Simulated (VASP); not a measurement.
# How uniaxial stress along [001] changes CoSi2 (Fm-3m)

Wanted: the elastic response of CoSi2 to uniaxial stress along [001], with a fit that predicts a row left out.

Method: PBEsol, no spin polarisation; plane waves and PAW (Co, Si); cell typed or built by script, in the first sound run; inputs show where later runs differ, in VASP 6.6.1.

**1. The structure**

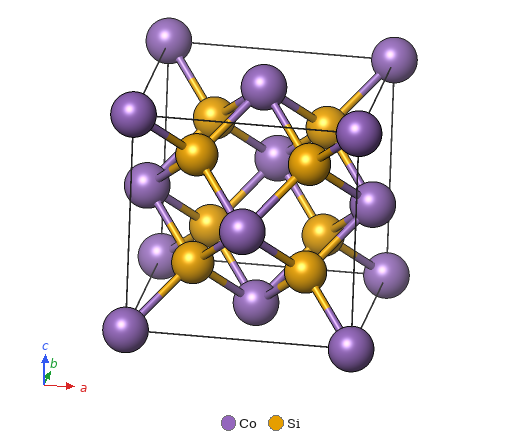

The cell as given, slightly off an axis (cobalt purple, silicon orange). This picture shows the conventional cell, with its axes. Some periodic images of atoms are drawn too.

Structure file:

```xyz
3
Lattice="0.0000 2.6825 2.6825 2.6825 0.0000 2.6825 2.6825 2.6825 0.0000" Properties=species:S:1:pos:R:3 pbc="T T T"
Co    0.0000    0.0000    0.0000
Si    1.3413    1.3413    1.3413
Si    4.0237    4.0237    4.0237
```

**2. Relax the crystal, PBEsol**

The series starts from the cell that this level prefers, so that zero strain is near zero stress.

This step took 2 runs in a row; the last is shown.

Level: PBEsol, no spin polarisation; plane waves and PAW (Co, Si); cell typed or built by script.

File INCAR:

```
SYSTEM = CoSi2
PREC = Accurate
ENCUT = 450
EDIFF = 1E-07
NELM = 120
ISMEAR = 1
SIGMA = 0.15
LREAL = .FALSE.
ALGO = Normal
GGA = PS
NBANDS = 14
LASPH = .TRUE.
LORBIT = 11
LWAVE = .FALSE.
LCHARG = .FALSE.
KPAR = 8
IBRION = 2
NSW = 40
ISIF = 3
EDIFFG = -0.005
POTIM = 0.4
```

File POSCAR:

```
CoSi2
1.0
    0.0000000000      2.6565168648      2.6565168648
    2.6565168648      0.0000000000      2.6565168648
    2.6565168648      2.6565168648      0.0000000000
Co Si
1 2
Direct
    0.0000000000      0.0000000000      0.0000000000
    0.2500000000      0.2500000000      0.2500000000
    0.7500000000      0.7500000000      0.7500000000
```

File KPOINTS:

```
Automatic mesh
0
Gamma
16 16 16
0 0 0
```

Potentials, in the order of the species: Co and Si (PBE family, release 64).

On the command line:

```console
$ mpirun -np 8 vasp_std
```

Log:

```text
[banner, memory and clock lines left out]
running    8 mpi-ranks, on    1 nodes
[...]
|                                                                             |
|           W    W    AA    RRRRR   N    N  II  N    N   GGGG   !!!           |
|           W    W   A  A   R    R  NN   N  II  NN   N  G    G  !!!           |
|           W    W  A    A  R    R  N N  N  II  N N  N  G       !!!           |
|           W WW W  AAAAAA  RRRRR   N  N N  II  N  N N  G  GGG   !            |
|           WW  WW  A    A  R   R   N   NN  II  N   NN  G    G                |
|           W    W  A    A  R    R  N    N  II  N    N   GGGG   !!!           |
|                                                                             |
|     For optimal performance we recommend to set                             |
|       NCORE = 2 up to number-of-cores-per-socket                            |
|     NCORE specifies how many cores store one orbital (NPAR=cpu/NCORE).      |
|     This setting can greatly improve the performance of VASP for DFT.       |
[...]
DAV:   4    -0.209819600683E+02    0.30871E-05   -0.34583E-05  4368   0.461E-02    0.687E-03
DAV:   5    -0.209819594869E+02    0.58140E-06   -0.15189E-06  5540   0.230E-02    0.208E-03
DAV:   6    -0.209819594875E+02   -0.58503E-09   -0.10840E-07  2848   0.346E-03
   2 F= -.20981959E+02 E0= -.20982070E+02  d E =0.105422E-04
 trial-energy change:    0.000011  1 .order    0.000005   -0.000019    0.000029
 step:   0.2621(harm=  0.4024)  dis= 0.00000  next Energy=   -20.981972 (dE=-0.244E-05)
[...]
N       E                     dE             d eps       ncg     rms          rms(c)
DAV:   1    -0.209820543222E+02   -0.94835E-04   -0.82246E-04  4550   0.540E-01    0.850E-02
DAV:   2    -0.209822991510E+02   -0.24483E-03   -0.19402E-03  5058   0.960E-01    0.148E-01
DAV:   3    -0.209819729460E+02    0.32620E-03   -0.97948E-04  4982   0.691E-01    0.152E-02
DAV:   4    -0.209819708332E+02    0.21128E-05   -0.17809E-05  4282   0.347E-02    0.488E-03
DAV:   5    -0.209819706591E+02    0.17414E-06   -0.77986E-07  5482   0.162E-02    0.151E-03
DAV:   6    -0.209819706362E+02    0.22857E-07   -0.51152E-08  2498   0.244E-03
   3 F= -.20981971E+02 E0= -.20982082E+02  d E =-.606499E-06
[...]
reached required accuracy - stopping structural energy minimisation
```

Elapsed: 11 s, on 8 MPI ranks of Intel Xeon 6975P-C (Granite Rapids), shared host; peak memory 1.7 GiB; 86 s of CPU time.

The logs omit lines about the potential files and the build; timing stands in the text.

From OUTCAR (step 2):

```text
  Total        0.0049765      0.0049765      0.0049765      0.0000000      0.0000000     -0.0000000
  in kB        0.2127006      0.2127006      0.2127006      0.0000000      0.0000000     -0.0000000
  external PRESSURE =       0.2127006 kB  Pullay stress =       0.0000000 kB

 POSITION                                       TOTAL-FORCE (eV/Angst)
 -----------------------------------------------------------------------------------
      0.00000      0.00000      0.00000        -0.000000     -0.000000     -0.000000
      1.32816      1.32816      1.32816         0.000000      0.000000     -0.000000
      3.98447      3.98447      3.98447        -0.000000     -0.000000      0.000000
 -----------------------------------------------------------------------------------
    total drift:                               -0.000000     -0.000000      0.000000

  FREE ENERGIE OF THE ION-ELECTRON SYSTEM (eV)
  ---------------------------------------------------
  free  energy   TOTEN  =       -20.9819706362 eV

  energy  without entropy=      -20.9823058089  energy(sigma->0) =      -20.98208236

 reached required accuracy - stopping structural energy minimisation

[... 3 further parts left out ...]
[key lines of the parts left out:]
E-fermi :  10.3094
```

This run gave:

- energy(sigma→0) of the program: -20.9821 eV
- stress, compression positive: xx, yy, zz 0.02, 0.02, 0.02 GPa
- volume: 37.486 Å³
- ionic steps: 3

**3. Strain across the axis, PBEsol**

One member in full: the axis is strained by 0.5 %, and the two directions across it are strained alike until their mean stress is under 0.012 GPa or five steps are spent.

This step took 3 runs, each at a new trial strain with the atoms of the one before; the last is shown.

Level: PBEsol, no spin polarisation; plane waves and PAW (Co, Si); cell typed or built by script.

INCAR, as its differences from that of step 2:

```diff
@@ -15,7 +15,7 @@
 LCHARG = .FALSE.
-KPAR = 8
-IBRION = 2
-NSW = 40
-ISIF = 3
-EDIFFG = -0.005
-POTIM = 0.4
+KPAR = 2
+IBRION = 1
+NSW = 25
+ISIF = 2
+EDIFFG = -0.004
+POTIM = 0.3
```

File POSCAR:

```
CoSi2
1.0
    0.0000000000      2.6509798100      2.6695975230
    2.6509798100      0.0000000000      2.6695975230
    2.6509798100      2.6509798100      0.0000000000
Co Si
1 2
Direct
    0.0000000000      0.0000000000      0.0000000000
    0.2500000000      0.2500000000      0.2500000000
    0.7500000000      0.7500000000      0.7500000000
```

KPOINTS is that of step 2.

On the command line:

```console
$ mpirun -np 2 vasp_std
```

Log:

```text
[banner, memory and clock lines left out]
running    2 mpi-ranks, on    1 nodes
[...]
[... a notice as in an earlier step ...]

 LDA part: xc-table for (Slater+PW92), standard interpolation
 POSCAR, INCAR and KPOINTS ok, starting setup
[...]
entering main loop
       N       E                     dE             d eps       ncg     rms          rms(c)
DAV:   1     0.600946659779E+02    0.60095E+02   -0.63353E+03  9812   0.104E+03
DAV:   2    -0.193007233646E+02   -0.79395E+02   -0.72050E+02 10318   0.215E+02
DAV:   3    -0.225520193360E+02   -0.32513E+01   -0.31791E+01 12914   0.498E+01
DAV:   4    -0.226133036496E+02   -0.61284E-01   -0.61211E-01 11522   0.667E+00
[...]
DAV:  12    -0.209815762987E+02   -0.11648E-04   -0.40955E-05 11710   0.528E-02    0.210E-02
DAV:  13    -0.209815744136E+02    0.18850E-05   -0.38787E-06 14568   0.268E-02    0.590E-03
DAV:  14    -0.209815744033E+02    0.10351E-07   -0.97512E-07 15364   0.141E-02
   1 F= -.20981574E+02 E0= -.20981694E+02  d E =-.209816E+02
 BRION: g(F)=  0.260E-46 g(S)=  0.000E+00
 reached required accuracy - stopping structural energy minimisation
```

The job ended after 37 s (2 MPI ranks; peak memory 0.54 GiB; 73 s of CPU time).

From OUTCAR (step 3):

```text
  Total       -0.0001355     -0.0001355     -0.1656652      0.0000000      0.0000000      0.0000000
  in kB       -0.0057869     -0.0057869     -7.0738069      0.0000000      0.0000000      0.0000000
  external PRESSURE =      -2.3617936 kB  Pullay stress =       0.0000000 kB

 POSITION                                       TOTAL-FORCE (eV/Angst)
 -----------------------------------------------------------------------------------
      0.00000      0.00000      0.00000        -0.000000      0.000000      0.000000
      1.32549      1.32549      1.33480        -0.000000     -0.000000      0.000000
      3.97647      3.97647      4.00440         0.000000      0.000000     -0.000000
 -----------------------------------------------------------------------------------
    total drift:                               -0.000000     -0.000000      0.000000

  FREE ENERGIE OF THE ION-ELECTRON SYSTEM (eV)
  ---------------------------------------------------
  free  energy   TOTEN  =       -20.9815744033 eV

  energy  without entropy=      -20.9819333930  energy(sigma->0) =      -20.98169407

[... 1 part as in an earlier step ...]

[... 3 further parts left out ...]
[key lines of the parts left out:]
E-fermi :  10.2966
```

Numbers from this step:

* energy(sigma→0) of the program: -20.9817 eV
* stress, compression positive: xx, yy, zz 0.00, 0.00, -0.71 GPa
* ionic steps: 1

**4. The table**

The other members went through these steps as far as the tables show, with the same cutoff and, step by step, the same mesh; 30 runs are not shown. The session took 0.67 core hours (wall time by ranks) on a shared machine.

```csv
strain along the axis (%),strain across the axis (%),"stress along the axis, tension positive (GPa)",energy above the unstrained row (meV/atom)
-2.000,0.753,-3.087,2.384
-1.500,0.560,-2.259,1.317
-1.000,0.369,-1.469,0.580
-0.500,0.178,-0.712,0.146
0,-0.012,0.013,0.000
0.500,-0.201,0.707,0.127
1.000,-0.389,?,?
1.500,-0.561,2.005,1.153
2.000,-0.746,2.627,2.041
```

**5. Stress from the known rows**

A least-squares parabola through the 8 rows shown, with e the strain in %: stress = − 0.06112 e² + 1.425 e + 0.01338 (GPa), r.m.s. residual 0.0052 GPa.

For the withheld row, e = 1, the fit gives 1.378 GPa.

**6. Prediction against calculation**

The calculation gives 1.375 GPa, so the prediction is 0.003 GPa too high.

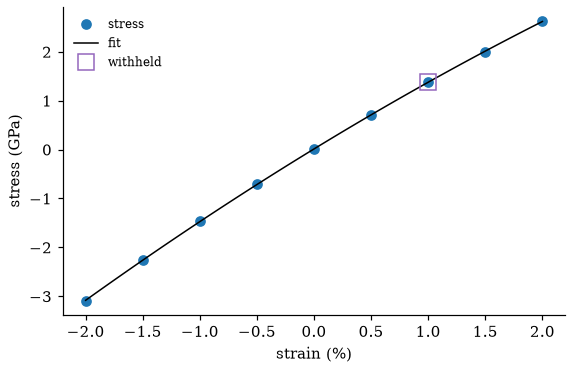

The rows, the fit and the withheld row.

Slopes at zero strain, from cubics through all rows: strain ratio -0.377, stress over strain 142 GPa.

**7. Results**

* error of the predicted stress: 0.003 GPa
* Poisson ratio: 0.377
* Young's modulus along the axis: 142 GPa

In words: As a check, the curvature of the energy gives 140 GPa for the same modulus (energy per volume = E/2 × strain²), 2 % from the slope of the stress. These are static values: temperature and zero-point motion are left out. In a metal the slopes also depend on mesh and smearing, which were held through the series.

[Lines on the potential files, build, host, timing and source positions are cut from VASP's logs without a mark.]

[Logs are printed without paths, hosts, clocks, repeated set-up lines and the standing remarks that a program may print on its own settings, such as how far it seeks lower states.]

[Hosts, paths, dates, database ids (printed as entryN), source tags and the programs' standing remarks are cut or masked in the printed files.]

[In band tables of VASP the shares of atoms and orbitals are scaled to a sum of 1 inside the atoms' spheres.]
